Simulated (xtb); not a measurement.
**Geometry relaxation of SiH3O3F (part 1 of 4)**

- system: SiH3O3F, SMILES O[Si](O)(O)F
- method: GFN1-xTB (xtb 6.7.1)

The geometry comes from this level: PBE0-D4/def2-TZVP.

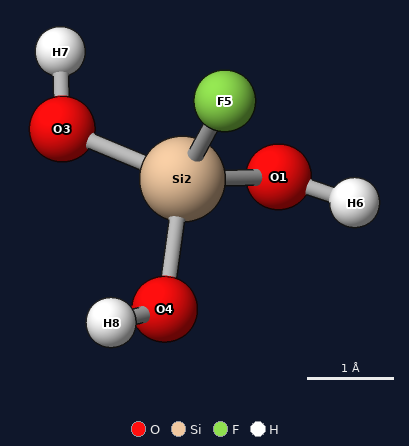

Fig. 1: The structure as given in the input (ball-and-stick view, seen at a tilt; atoms are numbered from 1 in the order of the input). Bond lengths as drawn: F–Si 1.59 Å, H–O 0.96 Å and O–Si 1.62 Å.

## Input file (struc.xyz)
```
8

O     -0.01490     1.55370    -0.30760
Si     0.05060    -0.04880    -0.08790
O      0.98010    -0.39220     1.19230
O     -1.44100    -0.63460     0.14170
F      0.68200    -0.72630    -1.38560
H     -0.51640     1.89360    -1.04930
H      1.89930    -0.12410     1.17520
H     -1.54770    -1.57830     0.26540
```

Hardware: 1 thread of Intel Xeon @ 2.50GHz (Skylake/Cascade Lake), 176 GiB of memory available, shared host.

Launch command:
```bash
xtb struc.xyz --ohess vtight --gfn 1 --parallel 1 > struc.out
```

## Output
```
* xtb version 6.7.1
   ID    Z sym.   atoms
    1    8 O      1, 3, 4
    2   14 Si     2
    3    9 F      5
    4    1 H      6-8

           -------------------------------------------------
          |                Calculation Setup                |
           -------------------------------------------------

          program call               : xtb struc.xyz --ohess vtight --gfn 1 --parallel 1
          coordinate file            : struc.xyz
          omp threads                :                     1

           -------------------------------------------------
          |                 G F N 1 - x T B                 |
           -------------------------------------------------

      * Hamiltonian:
        H0-scaling (s, p, d)           1.850000    2.250000    2.000000
        zeta-weighting                 0.000000
      * Dispersion:
        s8                             2.400000
        a1                             0.630000
        a2                             5.000000
        s9                             0.000000
      * Repulsion:
        kExp                           1.500000
        rExp                           1.000000
      * Coulomb:
        alpha                          2.000000
        third order                    atomic
        anisotropic                    false
      * Halogen bond correction:
        rad-scale                      1.300000
        damping                        0.440000

          ...................................................
          :                      SETUP                      :
          :.................................................:
          :  # basis functions                  32          :
          :  # atomic orbitals                  31          :
          :  # shells                           17          :
          :  # electrons                        32          :
          :  # halogen bonds                     0          :
          :  max. iterations                   250          :
          :  Hamiltonian                  GFN1-xTB          :
          :  restarted?                      false          :
          :  GBSA solvation                  false          :
          :  PC potential                    false          :
          :  electronic temp.          300.0000000     K    :
          :  accuracy                    1.0000000          :
          :  -> integral cutoff          0.2500000E+02      :
          :  -> integral neglect         0.1000000E-07      :
          :  -> SCF convergence          0.1000000E-05 Eh   :
          :  -> wf. convergence          0.2000000E-04 e    :
          :  Broyden damping             0.4000000          :
          :  net charge                          0          :
          :  unpaired electrons                  0          :
          ...................................................

 iter      E             dE          RMSdq      gap      omega  full diag
   1    -23.0983917 -0.230984E+02  0.804E+00   10.21       0.0  T
   2    -23.1047821 -0.639045E-02  0.466E+00    9.96       1.0  T
   3    -23.1046319  0.150200E-03  0.470E-01    9.55       1.0  T
   4    -23.1051335 -0.501635E-03  0.229E-01    9.68       1.0  T
   5    -23.1060144 -0.880866E-03  0.271E-02    9.70       1.3  T
   6    -23.1060150 -0.611576E-06  0.783E-03    9.71       4.5  T
   7    -23.1060151 -0.483113E-07  0.121E-03    9.71      29.3  T
   8    -23.1060151 -0.198081E-07  0.106E-05    9.71    3324.5  T
   9    -23.1060151 -0.863309E-12  0.362E-06    9.71    9768.7  T

   *** convergence criteria satisfied after 9 iterations ***

         #    Occupation            Energy/Eh            Energy/eV
      -------------------------------------------------------------
         1        2.0000           -0.8069169             -21.9573
       ...           ...                  ...                  ...
        10        2.0000           -0.5419857             -14.7482
        11        2.0000           -0.5231345             -14.2352
        12        2.0000           -0.5229790             -14.2310
        13        2.0000           -0.5188060             -14.1174
        14        2.0000           -0.5000350             -13.6066
        15        2.0000           -0.4951069             -13.4725
        16        2.0000           -0.4950866             -13.4720 (HOMO)
        17                         -0.1383067              -3.7635 (LUMO)
        18                         -0.1114441              -3.0325
        19                         -0.1114208              -3.0319
        20                          0.0151748               0.4129
        21                          0.0443152               1.2059
       ...                                ...                  ...
        31                          1.3324641              36.2582
      -------------------------------------------------------------
                  HL-Gap            0.3567800 Eh            9.7085 eV
             Fermi-level           -0.3166967 Eh           -8.6178 eV

 SCC (total)                   0 d,  0 h,  0 min,  0.017 sec
 SCC setup                      ...        0 min,  0.000 sec (  1.144%)
 Dispersion                     ...        0 min,  0.000 sec (  0.324%)
 classical contributions        ...        0 min,  0.000 sec (  0.153%)
 integral evaluation            ...        0 min,  0.004 sec ( 26.084%)
 iterations                     ...        0 min,  0.004 sec ( 25.937%)
 molecular gradient             ...        0 min,  0.008 sec ( 44.879%)
 printout                       ...        0 min,  0.000 sec (  1.279%)

         :::::::::::::::::::::::::::::::::::::::::::::::::::::
         ::                     SUMMARY                     ::
         :::::::::::::::::::::::::::::::::::::::::::::::::::::
         :: total energy             -22.985037477970 Eh    ::
         :: gradient norm              0.032312773425 Eh/a0 ::
         :: HOMO-LUMO gap              9.708476849129 eV    ::
         ::.................................................::
         :: SCC energy               -23.106015083193 Eh    ::
         :: -> electrostatic           0.121910636105 Eh    ::
         :: repulsion energy           0.122929250125 Eh    ::
         :: dispersion energy         -0.001951644902 Eh    ::
         :: halogen bond corr.         0.000000000000 Eh    ::
         :: add. restraining           0.000000000000 Eh    ::
         :: total charge              -0.000000000000 e     ::
         :::::::::::::::::::::::::::::::::::::::::::::::::::::

      -----------------------------------------------------------
     |                   =====================                   |
     |                        A N C O P T                        |
     |                   =====================                   |
     |               Approximate Normal Coordinate               |
     |                Rational Function Optimizer                |
      -----------------------------------------------------------
      -----------------------------------------------------------
     |                   =====================                   |
     |                        A N C O P T                        |
     |                   =====================                   |
     |               Approximate Normal Coordinate               |
     |                Rational Function Optimizer                |
      -----------------------------------------------------------

          ...................................................
          :                      SETUP                      :
          :.................................................:
          :   optimization level         verytight          :
          :   max. optcycles                   200          :
          :   ANC micro-cycles                  20          :
          :   degrees of freedom                18          :
          :.................................................:
          :   RF solver                   davidson          :
          :   write xtbopt.log                true          :
          :   linear?                        false          :
          :   energy convergence         0.1000000E-06 Eh   :
          :   grad. convergence          0.2000000E-03 Eh/α :
          :   maxmium RF displ.          1.0000000          :
          :   Hlow (freq-cutoff)         0.1000000E-01      :
          :   Hmax (freq-cutoff)         5.0000000          :
          :   S6 in model hess.         20.0000000          :
          ...................................................

generating ANC from exact Hessian ...
Using Lindh-Hessian (1995)
 Shifting diagonal of input Hessian by    0.0000000000000000
 Lowest  eigenvalues of input Hessian
    0.000000    0.000000    0.000000    0.000000    0.000000    0.000000
    0.045182    0.045252    0.068129    0.084555    0.084670    0.154342
    0.213756    0.214014    0.268579    0.400046    0.400472    0.799607
 Highest eigenvalues
    1.238694    1.239083    1.399749    2.104638    2.111688    2.112196

........................................................................
.............................. CYCLE    1 ..............................
........................................................................

 iter      E             dE          RMSdq      gap      omega  full diag
   1    -23.1060151 -0.231060E+02  0.312E-08    9.71       0.0  T
   2    -23.1060151 -0.177636E-13  0.194E-08    9.71  100000.0  T
   3    -23.1060151  0.106581E-13  0.735E-09    9.71  100000.0  T
     SCC iter.                  ...        0 min,  0.002 sec
     gradient                   ...        0 min,  0.008 sec
 * total energy  :   -22.9850375 Eh     change        0.3552714E-14 Eh
   gradient norm :     0.0323128 Eh/α   predicted     0.0000000E+00 (-100.00%)
   displ. norm   :     0.1123720 α      lambda       -0.2416662E-02
   maximum displ.:     0.1086077 α      in ANC's #6, #3, #15, ...

........................................................................
.............................. CYCLE    2 ..............................
........................................................................

 iter      E             dE          RMSdq      gap      omega  full diag
   1    -23.1071268 -0.231071E+02  0.252E-02    9.66       0.0  T
   2    -23.1071280 -0.115142E-05  0.142E-02    9.66       2.5  T
   3    -23.1071292 -0.128621E-05  0.995E-03    9.66       3.6  T
   4    -23.1071298 -0.563806E-06  0.702E-04    9.66      50.3  T
   5    -23.1071298 -0.478359E-09  0.256E-04    9.66     138.2  T
   6    -23.1071298 -0.344222E-10  0.163E-05    9.66    2171.3  T
   7    -23.1071298 -0.156675E-11  0.430E-07    9.66   82303.1  T
     SCC iter.                  ...        0 min,  0.003 sec
     gradient                   ...        0 min,  0.008 sec
 * total energy  :   -22.9872008 Eh     change       -0.2163275E-02 Eh
   gradient norm :     0.0265150 Eh/α   predicted    -0.1223591E-02 ( -43.44%)
   displ. norm   :     0.4284063 α      lambda       -0.7610294E-02
   maximum displ.:     0.4043147 α      in ANC's #6, #3, #12, ...

........................................................................
.............................. CYCLE    3 ..............................
........................................................................

 iter      E             dE          RMSdq      gap      omega  full diag
   1    -23.1057151 -0.231057E+02  0.832E-02    9.45       0.0  T
   2    -23.1057261 -0.110625E-04  0.505E-02    9.43       1.0  T
   3    -23.1057226  0.352931E-05  0.325E-02    9.44       1.1  T
   4    -23.1057333 -0.106695E-04  0.403E-03    9.44       8.8  T
   5    -23.1057333 -0.254846E-07  0.112E-03    9.44      31.7  T
   6    -23.1057333 -0.187469E-08  0.230E-04    9.44     153.4  T
   7    -23.1057333 -0.129099E-09  0.122E-06    9.44   28893.3  T
   8    -23.1057333  0.000000E+00  0.882E-08    9.44  100000.0  T
     SCC iter.                  ...        0 min,  0.003 sec
     gradient                   ...        0 min,  0.008 sec
 * total energy  :   -22.9922674 Eh     change       -0.5066678E-02 Eh
   gradient norm :     0.0281852 Eh/α   predicted    -0.4503522E-02 ( -11.11%)
   displ. norm   :     0.2274269 α      lambda       -0.2432878E-02
   maximum displ.:     0.1911290 α      in ANC's #6, #3, #12, ...

........................................................................
.............................. CYCLE    4 ..............................
........................................................................

 iter      E             dE          RMSdq      gap      omega  full diag
   1    -23.1071730 -0.231072E+02  0.693E-02    9.36       0.0  T
   2    -23.1071769 -0.390440E-05  0.407E-02    9.35       1.0  T
   3    -23.1071764  0.436462E-06  0.892E-03    9.35       4.0  T
   4    -23.1071767 -0.204391E-06  0.471E-03    9.35       7.5  T
   5    -23.1071770 -0.384636E-06  0.525E-04    9.35      67.3  T
   6    -23.1071770 -0.873992E-09  0.101E-04    9.35     349.7  T
   7    -23.1071770 -0.796518E-11  0.913E-07    9.35   38731.1  T
     SCC iter.                  ...        0 min,  0.003 sec
     gradient                   ...        0 min,  0.008 sec
 * total energy  :   -22.9940335 Eh     change       -0.1766064E-02 Eh
   gradient norm :     0.0287752 Eh/α   predicted    -0.1279361E-02 ( -27.56%)
   displ. norm   :     0.1984545 α      lambda       -0.2692845E-02
   maximum displ.:     0.1225537 α      in ANC's #6, #12, #3, ...

........................................................................
.............................. CYCLE    5 ..............................
........................................................................

 iter      E             dE          RMSdq      gap      omega  full diag
   1    -23.1167998 -0.231168E+02  0.984E-02    9.35       0.0  T
   2    -23.1168071 -0.734236E-05  0.574E-02    9.34       1.0  T
   3    -23.1167980  0.911918E-05  0.339E-02    9.34       1.0  T
   4    -23.1168107 -0.127187E-04  0.390E-03    9.34       9.1  T
   5    -23.1168109 -0.190433E-06  0.517E-04    9.34      68.3  T
   6    -23.1168109 -0.111754E-08  0.390E-05    9.34     905.4  T
   7    -23.1168109 -0.179767E-11  0.665E-06    9.34    5318.6  T
     SCC iter.                  ...        0 min,  0.003 sec
     gradient                   ...        0 min,  0.007 sec
 * total energy  :   -22.9959906 Eh     change       -0.1957144E-02 Eh
   gradient norm :     0.0179252 Eh/α   predicted    -0.1399451E-02 ( -28.50%)
   displ. norm   :     0.1444901 α      lambda       -0.1471017E-02
   maximum displ.:     0.0968646 α      in ANC's #12, #3, #6, ...

........................................................................
.............................. CYCLE    6 ..............................
........................................................................

 iter      E             dE          RMSdq      gap      omega  full diag
   1    -23.1270876 -0.231271E+02  0.833E-02    9.37       0.0  T
   2    -23.1270922 -0.466911E-05  0.482E-02    9.37       1.0  T
   3    -23.1270877  0.457056E-05  0.327E-02    9.37       1.1  T
   4    -23.1270976 -0.997045E-05  0.246E-03    9.37      14.4  T
   5    -23.1270977 -0.415391E-07  0.530E-04    9.37      66.8  T
   6    -23.1270977 -0.695010E-09  0.698E-05    9.37     506.5  T
   7    -23.1270977 -0.862244E-11  0.325E-06    9.37   10885.0  T
     SCC iter.                  ...        0 min,  0.003 sec
     gradient                   ...        0 min,  0.008 sec
 * total energy  :   -22.9969302 Eh     change       -0.9395961E-03 Eh
   gradient norm :     0.0084004 Eh/α   predicted    -0.7508645E-03 ( -20.09%)
   displ. norm   :     0.1342006 α      lambda       -0.3782430E-03
   maximum displ.:     0.0837252 α      in ANC's #6, #12, #3, ...

........................................................................
.............................. CYCLE    7 ..............................
........................................................................

 iter      E             dE          RMSdq      gap      omega  full diag
   1    -23.1279729 -0.231280E+02  0.505E-02    9.34       0.0  T
   2    -23.1279748 -0.190188E-05  0.277E-02    9.35       1.3  T
   3    -23.1279731  0.167803E-05  0.197E-02    9.35       1.8  T
   4    -23.1279767 -0.352274E-05  0.206E-03    9.35      17.2  T
   5    -23.1279767 -0.237024E-07  0.270E-04    9.35     130.8  T
   6    -23.1279767 -0.435573E-09  0.367E-05    9.35     963.9  T
   7    -23.1279767 -0.447642E-12  0.129E-06    9.35   27389.7  T
     SCC iter.                  ...        0 min,  0.003 sec
     gradient                   ...        0 min,  0.008 sec
 * total energy  :   -22.9971224 Eh     change       -0.1922000E-03 Eh
   gradient norm :     0.0180328 Eh/α   predicted    -0.1925270E-03 (   0.17%)
   displ. norm   :     0.0520234 α      lambda       -0.2666072E-03
   maximum displ.:     0.0333746 α      in ANC's #12, #15, #9, ...
```

Timing: the xtb run behind this (8 atoms in its input) took 1.1 s (wall time) on one thread of Intel Xeon Platinum 8259CL (Skylake/Cascade Lake). The machine was shared with other jobs.
